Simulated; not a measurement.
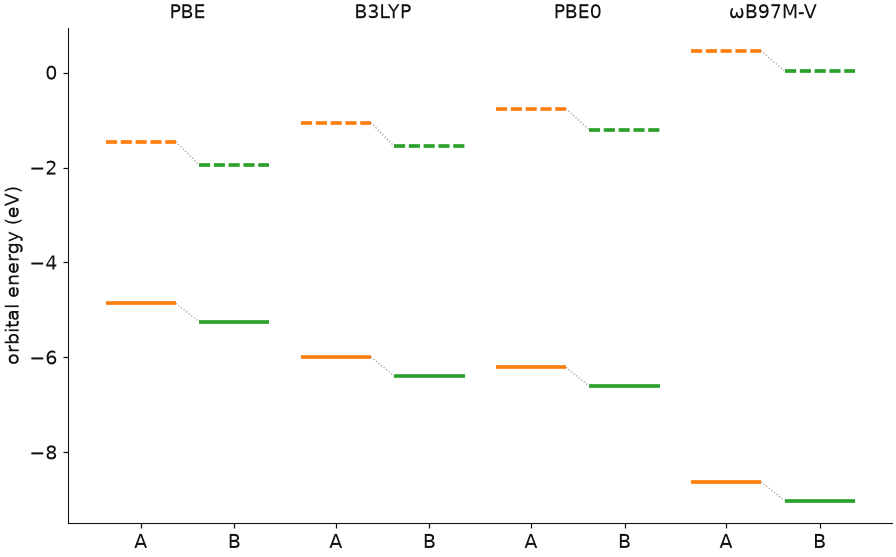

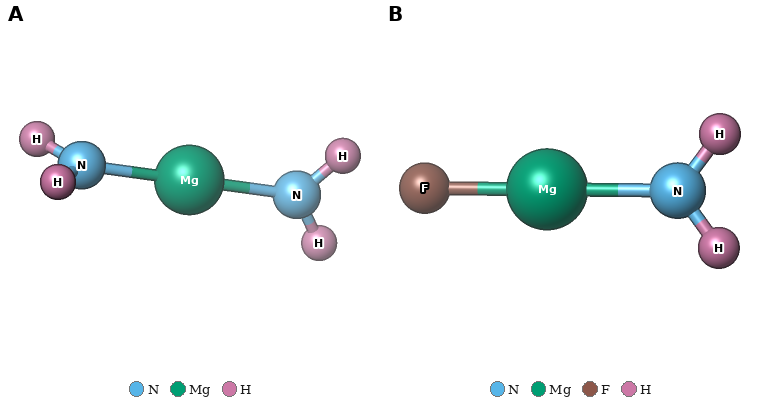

One change: A, MgN₂H₄ (SMILES [NH2][Mg][NH2]), becomes B, MgNH₂F (SMILES [NH2][Mg][F]). NH₂ on Mg is replaced by F. HOMO (solid) and LUMO (dashed) computed in def2-TZVPP at PBE0-D4/def2-TZVP geometries, both minima by their frequencies, gas phase. Empty levels above zero depend strongly on the basis.

**What does the change do to HOMO and LUMO?**

PBE: the HOMO falls by 0.39 eV, the LUMO falls by 0.48 eV, and the separation goes from 3.40 to 3.31 eV. B3LYP: the HOMO falls by 0.40 eV, the LUMO falls by 0.50 eV, and the separation goes from 4.93 to 4.84 eV. PBE0: the HOMO falls by 0.40 eV, the LUMO falls by 0.45 eV, and the separation goes from 5.45 to 5.39 eV. ωB97M-V: the HOMO falls by 0.39 eV, the LUMO falls by 0.43 eV, and the separation goes from 9.09 to 9.05 eV.

**Do the functionals agree on the effect?**

They agree on the direction for both levels; the HOMO shift lies between −0.40 and −0.39 eV and the LUMO shift between −0.50 and −0.43 eV, while the separations themselves differ by up to 5.7 eV between functionals.
